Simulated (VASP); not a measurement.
# F on Cu(100): which site?, part 2 of 6

Which site of Cu(100) does F prefer, and what does it do to the work function?

VASP 6.6.1, plane waves and PAW; the level of theory is named at each step.

So far. Step 2 (The bulk reference): Energy at zero smearing: -3.25515 eV.

## (3) Surface relaxation

Level of this step: RPBE; plane waves and PAW (Cu) (VASP).

System of this step: Cu(100). The cell holds 16 atoms: 16 Cu. Cell: a = 5.205 Å, b = 5.205 Å, c = 20.520 Å, α = 90.0°, β = 90.0°, γ = 90.0°. It derives from Cu. 4 layers of fcc Cu, cut at this functional's lattice. Vacuum lies along c.

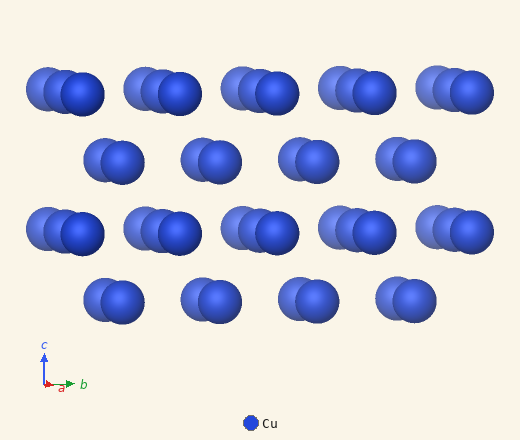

The cell of this step (copper blue). 1×2×1 cells are drawn. Some periodic images of atoms are drawn too.

The free atoms relax, while those held by selective dynamics keep their cut positions.

INCAR

```
SYSTEM = Cu
PREC = Normal
ENCUT = 440
EDIFF = 1E-05
NELM = 120
ISMEAR = 1
SIGMA = 0.15
LREAL = Auto
ALGO = Fast
GGA = RP
NBANDS = 109
LASPH = .TRUE.
LORBIT = 11
LWAVE = .FALSE.
LCHARG = .FALSE.
KPAR = 2
NCORE = 2
IBRION = 2
NSW = 40
ISIF = 2
EDIFFG = -0.03
POTIM = 0.4
MAXMIX = 40
IDIPOL = 3
LDIPOL = .TRUE.
DIPOL = 0.5 0.5 0.5
```

POSCAR

```
Cu
1.0
    5.2047758264      0.0000000000      0.0000000000
    0.0000000000      5.2047758264      0.0000000000
    0.0000000000      0.0000000000     20.5204984221
Cu
16
Selective dynamics
Direct
    0.2500000000      0.2500000000      0.3654882000  F F F
    0.7500000000      0.2500000000      0.3654882000  F F F
    0.2500000000      0.7500000000      0.3654882000  F F F
    0.7500000000      0.7500000000      0.3654882000  F F F
    0.0000000000      0.0000000000      0.4551627300  F F F
    0.5000000000      0.0000000000      0.4551627300  F F F
    0.0000000000      0.5000000000      0.4551627300  F F F
    0.5000000000      0.5000000000      0.4551627300  F F F
    0.2500000000      0.2500000000      0.5448372700  T T T
    0.7500000000      0.2500000000      0.5448372700  T T T
    0.2500000000      0.7500000000      0.5448372700  T T T
    0.7500000000      0.7500000000      0.5448372700  T T T
    0.0000000000      0.0000000000      0.6345118000  T T T
    0.5000000000      0.0000000000      0.6345118000  T T T
    0.0000000000      0.5000000000      0.6345118000  T T T
    0.5000000000      0.5000000000      0.6345118000  T T T
```

KPOINTS

```
Automatic mesh
0
Gamma
5 5 1
0 0 0
```

The projector-augmented-wave data sets are Cu (PBE family, release 64).

Started as:

```
$ mpirun -np 4 vasp_std
```

What it wrote:

```text
[banner, memory and clock lines left out]
running    4 mpi-ranks, on    1 nodes
 distrk:  each k-point on    2 cores,    2 groups
 distr:  one band on    2 cores,    1 groups

 POSCAR found type information on POSCAR Cu
 POSCAR found :  1 types and      16 ions
 [... a notice as in an earlier step ...]

 LDA part: xc-table for (Slater+PW92), standard interpolation
 POSCAR, INCAR and KPOINTS ok, starting setup
 FFT: planning ... GRIDC
 FFT: planning ... GRID_SOFT
 FFT: planning ... GRID
 WAVECAR not read
 entering main loop
       N       E                     dE             d eps       ncg     rms          rms(c)
DAV:   1     0.153829979827E+04    0.15383E+04   -0.67276E+04  1308   0.176E+03
DAV:   2     0.123521716092E+03   -0.14148E+04   -0.13654E+04  1308   0.401E+02
DAV:   3    -0.494941047246E+02   -0.17302E+03   -0.15758E+03  1346   0.192E+02
DAV:   4    -0.580001292604E+02   -0.85060E+01   -0.83384E+01  1448   0.579E+01
DAV:   5    -0.582101825225E+02   -0.21005E+00   -0.20939E+00  1483   0.747E+00    0.263E+01
RMM:   6    -0.526800067424E+02    0.55302E+01   -0.12210E+02  1313   0.871E+01    0.153E+01
RMM:   7    -0.478266660085E+02    0.48533E+01   -0.25735E+01  1311   0.437E+01    0.231E+00
RMM:   8    -0.478806744355E+02   -0.54008E-01   -0.19357E+00  1338   0.657E+00    0.235E+00
RMM:   9    -0.478471349933E+02    0.33539E-01   -0.59178E-01  1321   0.497E+00    0.534E-01
RMM:  10    -0.478577942882E+02   -0.10659E-01   -0.18793E-01  1572   0.163E+00    0.536E-01
RMM:  11    -0.478520885356E+02    0.57058E-02   -0.19359E-02  1335   0.826E-01    0.380E-01
RMM:  12    -0.478458979872E+02    0.61905E-02   -0.88620E-03  1340   0.598E-01    0.199E-01
RMM:  13    -0.478422652571E+02    0.36327E-02   -0.63714E-03  1363   0.338E-01    0.765E-02
RMM:  14    -0.478419771755E+02    0.28808E-03   -0.17326E-03  1443   0.223E-01    0.529E-02
RMM:  15    -0.478416536658E+02    0.32351E-03   -0.65618E-04  1338   0.122E-01    0.519E-02
RMM:  16    -0.478417247447E+02   -0.71079E-04   -0.53801E-04  1348   0.108E-01    0.320E-02
RMM:  17    -0.478418476300E+02   -0.12289E-03   -0.23717E-04  1333   0.815E-02    0.234E-02
RMM:  18    -0.478421553202E+02   -0.30769E-03   -0.15117E-04  1243   0.448E-02    0.133E-02
RMM:  19    -0.478422307325E+02   -0.75412E-04   -0.45928E-05   931   0.373E-02    0.460E-03
RMM:  20    -0.478423026493E+02   -0.71917E-04   -0.34077E-05   853   0.187E-02    0.747E-03
RMM:  21    -0.478423454571E+02   -0.42808E-04   -0.14696E-05   772   0.250E-02    0.540E-03
RMM:  22    -0.478424004258E+02   -0.54969E-04   -0.96607E-06   768   0.206E-02    0.641E-03
RMM:  23    -0.478424181665E+02   -0.17741E-04   -0.31834E-06   757   0.136E-02    0.928E-04
RMM:  24    -0.478424257896E+02   -0.76231E-05   -0.64779E-07   646   0.362E-03
   1 F= -.47842426E+02 E0= -.47840224E+02  d E =-.478424E+02
 curvature:   0.00 expect dE= 0.000E+00 dE for cont linesearch  0.000E+00
 trial: gam= 0.00000 g(F)=  0.130E-01 g(S)=  0.000E+00 ort = 0.000E+00 (trialstep = 0.100E+01)
 search vector abs. value=  0.130E-01
 bond charge predicted
       N       E                     dE             d eps       ncg     rms          rms(c)
DAV:   1    -0.478487851320E+02   -0.63670E-02   -0.28932E+00  1408   0.542E+00    0.122E-01
RMM:   2    -0.478519458365E+02   -0.31607E-02   -0.34200E-02  1337   0.126E+00    0.182E-01
RMM:   3    -0.478535273058E+02   -0.15815E-02   -0.18998E-02  1662   0.667E-01    0.846E-02
RMM:   4    -0.478537553193E+02   -0.22801E-03   -0.20635E-03  1442   0.167E-01    0.900E-02
RMM:   5    -0.478539440997E+02   -0.18878E-03   -0.26942E-04  1446   0.890E-02    0.121E-01
RMM:   6    -0.478553507696E+02   -0.14067E-02   -0.25232E-03  1832   0.195E-01    0.325E-01
RMM:   7    -0.478535331965E+02    0.18176E-02   -0.45663E-03  1840   0.269E-01    0.395E-02
RMM:   8    -0.478536032700E+02   -0.70073E-04   -0.40198E-04  1615   0.800E-02    0.292E-02
RMM:   9    -0.478535966829E+02    0.65870E-05   -0.30401E-05   909   0.303E-02
   2 F= -.47853597E+02 E0= -.47851272E+02  d E =-.111709E-01
[...]
3 F= -.47864225E+02 E0= -.47861801E+02  d E =-.217995E-01
[...]
4 F= -.47864399E+02 E0= -.47861972E+02  d E =-.219731E-01
[...]
5 F= -.47864438E+02 E0= -.47862010E+02  d E =-.220126E-01
[...]
6 F= -.47864434E+02 E0= -.47862005E+02  d E =-.220081E-01
 curvature:  -0.58 expect dE=-0.142E-03 dE for cont linesearch -0.205E-04
 ZBRENT: accuracy reached
 trial: gam=-0.03341 g(F)=  0.246E-03 g(S)=  0.000E+00 ort = 0.682E-03 (trialstep = 0.145E+01)
 search vector abs. value=  0.215E-03
 bond charge predicted
       N       E                     dE             d eps       ncg     rms          rms(c)
DAV:   1    -0.478645851773E+02   -0.15651E-03   -0.99640E-02  1406   0.992E-01    0.165E-02
RMM:   2    -0.478647075510E+02   -0.12237E-03   -0.11507E-03  1329   0.226E-01    0.284E-02
RMM:   3    -0.478647427265E+02   -0.35176E-04   -0.51742E-04  1466   0.137E-01    0.303E-02
RMM:   4    -0.478647611406E+02   -0.18414E-04   -0.23071E-04  1524   0.739E-02    0.472E-02
RMM:   5    -0.478647883898E+02   -0.27249E-04   -0.80398E-05  1092   0.346E-02    0.702E-02
RMM:   6    -0.478647582377E+02    0.30152E-04   -0.33921E-05   883   0.398E-02    0.377E-02
RMM:   7    -0.478647434111E+02    0.14827E-04   -0.30327E-05   857   0.322E-02    0.186E-02
RMM:   8    -0.478647425666E+02    0.84450E-06   -0.13352E-05   725   0.161E-02
   7 F= -.47864743E+02 E0= -.47862333E+02  d E =-.308645E-03
 ZBRENT: can't locate minimum, use default step
 trial-energy change:   -0.000309  1 .order   -0.000303   -0.000325   -0.000280
 step:   5.8181(harm= 10.5689)  dis= 0.00000  next Energy=   -47.865615 (dE=-0.118E-02)
 reached required accuracy - stopping structural energy minimisation
```

Elapsed: 94 s, on 4 MPI ranks of AMD EPYC 9R45, shared host; peak memory 0.99 GiB; 5.5 min of CPU time.

From OUTCAR (step 3):

```text
  LATTYP: Found a simple tetragonal cell.
 ALAT       =     5.2047758264
 C/A-ratio  =     3.9426286754

 Subroutine GETGRP returns: Found 16 space group operations
 (whereof  8 operations were pure point group operations)

The static configuration has the point symmetry C_4v.
 The point group associated with its full space group is D_4h.

 Found      6 irreducible k-points:

   k-points           NKPTS =      6   k-points in BZ     NKDIM =      6   number of bands    NBANDS=    109

   dimension x,y,z NGX =    28 NGY =   28 NGZ =  108
   dimension x,y,z NGXF=    56 NGYF=   56 NGZF=  216

   ENCUT  =  440.0 eV  32.34 Ry    5.69 a.u.   8.90  8.90 35.10*2*pi/ulx,y,z

   NELECT =     176.0000    total number of electrons

 dipolmoment           0.000000      0.000000     -0.002592 electrons x Angstroem

 E-fermi :  -0.1543

 k-point     1 :       0.0000    0.0000    0.0000
  band No.  band energies     occupation
    ...
     88      -0.4620      2.01351
     89      -0.1905      1.39526
     90      -0.1905      1.39526
     91      -0.1622      1.08874
     92      -0.1622      1.08874
     93       1.0568     -0.00000
     94       2.3109     -0.00000
     95       2.3109     -0.00000
     96       2.9811      0.00000
     97       2.9811      0.00000
    ...

 k-point     2 :       0.2000    0.0000    0.0000
  band No.  band energies     occupation
    ...
     84      -1.4169      2.00000
     85      -1.3949      2.00000
     86      -0.2358      1.78604
     87      -0.2331      1.76706
     88      -0.1762      1.24335
     89       0.0023     -0.05827
     90       0.2050     -0.00365
     91       0.2221     -0.00222
     92       1.4636     -0.00000
     93       1.4814     -0.00000
    ...

  Total       -5.9995153     -5.9995153     -3.2619574      0.0000000      0.0000000      0.0000000
  in kB      -17.2915843    -17.2915843     -9.4014946      0.0000000      0.0000000      0.0000000
  external PRESSURE =     -14.6615544 kB  Pullay stress =       0.0000000 kB

  energy-cutoff  :      440.00
  volume of cell :      555.89
      direct lattice vectors                 reciprocal lattice vectors
     5.204775826  0.000000000  0.000000000     0.192131234  0.000000000  0.000000000
     0.000000000  5.204775826  0.000000000     0.000000000  0.192131234  0.000000000
     0.000000000  0.000000000 20.520498422     0.000000000  0.000000000  0.048731760

 POSITION                                       TOTAL-FORCE (eV/Angst)
 -----------------------------------------------------------------------------------
      1.30119      1.30119      7.50000         0.000000      0.000000      0.192195
      3.90358      1.30119      7.50000        -0.000000     -0.000000      0.192195
      1.30119      3.90358      7.50000         0.000000     -0.000000      0.192195
      3.90358      3.90358      7.50000         0.000000     -0.000000      0.192195
      0.00000      0.00000      9.34017         0.000000      0.000000     -0.145875
      2.60239      0.00000      9.34017         0.000000      0.000000     -0.145875
      0.00000      2.60239      9.34017         0.000000      0.000000     -0.145875
      2.60239      2.60239      9.34017         0.000000      0.000000     -0.145875
      1.30119      1.30119     11.20730         0.000000     -0.000000     -0.018376
      3.90358      1.30119     11.20730        -0.000000      0.000000     -0.018376
      1.30119      3.90358     11.20730         0.000000      0.000000     -0.018376
      3.90358      3.90358     11.20730        -0.000000      0.000000     -0.018376
      0.00000      0.00000     12.99507         0.000000      0.000000     -0.027944
      2.60239      0.00000     12.99507         0.000000      0.000000     -0.027944
      5.20478      2.60239     12.99507         0.000000      0.000000     -0.027944
      2.60239      2.60239     12.99507         0.000000      0.000000     -0.027944
 -----------------------------------------------------------------------------------
    total drift:                                0.000000      0.000000      0.000228

  FREE ENERGIE OF THE ION-ELECTRON SYSTEM (eV)
  ---------------------------------------------------
  free  energy   TOTEN  =       -47.8647425666 eV

  energy  without entropy=      -47.8575140527  energy(sigma->0) =      -47.86233306

 reached required accuracy - stopping structural energy minimisation

 vacuum level on the upper side and lower side of the slab         4.009         4.048

 total charge
# of ion       s       p       d       tot
------------------------------------------
    1        0.424   0.228   9.211   9.863
    2        0.424   0.228   9.211   9.863
    3        0.424   0.228   9.211   9.863
    4        0.424   0.228   9.211   9.863
    5        0.418   0.335   9.171   9.924
    6        0.418   0.335   9.171   9.924
    7        0.418   0.335   9.171   9.924
    8        0.418   0.335   9.171   9.924
    9        0.423   0.344   9.171   9.938
   10        0.423   0.344   9.171   9.938
   11        0.423   0.344   9.171   9.938
   12        0.423   0.344   9.171   9.938
   13        0.428   0.238   9.211   9.877
   14        0.428   0.238   9.211   9.877
   15        0.428   0.238   9.211   9.877
   16        0.428   0.238   9.211   9.877
--------------------------------------------------
tot          6.772   4.583 147.058 158.413

[... 7 further parts left out ...]
```

The run keeps the 8 symmetry operations of its start, so it cannot find a distortion of lower symmetry.

The steps of the relaxation:

```csv
step,energy less that of the first step (eV),largest force (eV/Å)
1,0.0000,0.2222
2,-0.0112,0.1531
3,-0.0218,0.0603
4,-0.0220,0.0422
5,-0.0220,0.0362
6,-0.0220,0.0380
7,-0.0223,0.0279
```

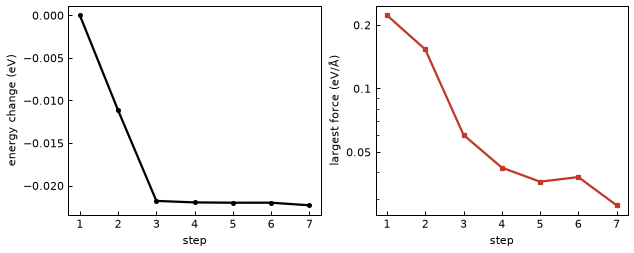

Energy and largest force along the relaxation.

The atoms that moved most (Å):

```
atom     dx     dy      dz  length
Cu12  0.000  0.000   0.027   0.027
Cu11  0.000  0.000   0.027   0.027
Cu10  0.000  0.000   0.027   0.027
 Cu9  0.000  0.000   0.027   0.027
Cu16  0.000  0.000  -0.025   0.025
Cu15  0.000  0.000  -0.025   0.025
Cu14  0.000  0.000  -0.025   0.025
Cu13  0.000  0.000  -0.025   0.025
```

Final coordinates:

```xyz
16
Lattice="5.2048 0.0000 0.0000 0.0000 5.2048 0.0000 0.0000 0.0000 20.5205" Properties=species:S:1:pos:R:3
Cu    1.3012    1.3012    7.5000
Cu    3.9036    1.3012    7.5000
Cu    1.3012    3.9036    7.5000
Cu    3.9036    3.9036    7.5000
Cu    0.0000    0.0000    9.3402
Cu    2.6024    0.0000    9.3402
Cu    0.0000    2.6024    9.3402
Cu    2.6024    2.6024    9.3402
Cu    1.3012    1.3012   11.2073
Cu    3.9036    1.3012   11.2073
Cu    1.3012    3.9036   11.2073
Cu    3.9036    3.9036   11.2073
Cu    0.0000    0.0000   12.9951
Cu    2.6024    0.0000   12.9951
Cu    0.0000    2.6024   12.9951
Cu    2.6024    2.6024   12.9951
```

This step gave:

```
electronic cycles       : 60
electrons               : 176
free energy (TOTEN)     : -47.86 eV
energy at zero smearing : -47.86 eV
Fermi energy            : -0.1543 eV
dipole moment           : 0, 0, -0.002592 e·Å
```

The run ended after 7 ionic steps, 0.022 eV below its first step, once the forces on the free atoms met EDIFFG = -0.03.

(Continued in part 3 of 6.)

[Lines on the potential files, build, host, timing and source positions are cut from VASP's logs without a mark.]

[Logs are printed without paths, hosts, clocks, repeated set-up lines and the standing remarks that a program may print on its own settings, such as how far it seeks lower states.]

[Hosts, paths, dates, database ids (printed as entryN), source tags and the programs' standing remarks are cut or masked in the printed files.]

[Runs that stopped without an error message from VASP are left out.]

[In band tables of VASP the shares of atoms and orbitals are scaled to a sum of 1 inside the atoms' spheres.]
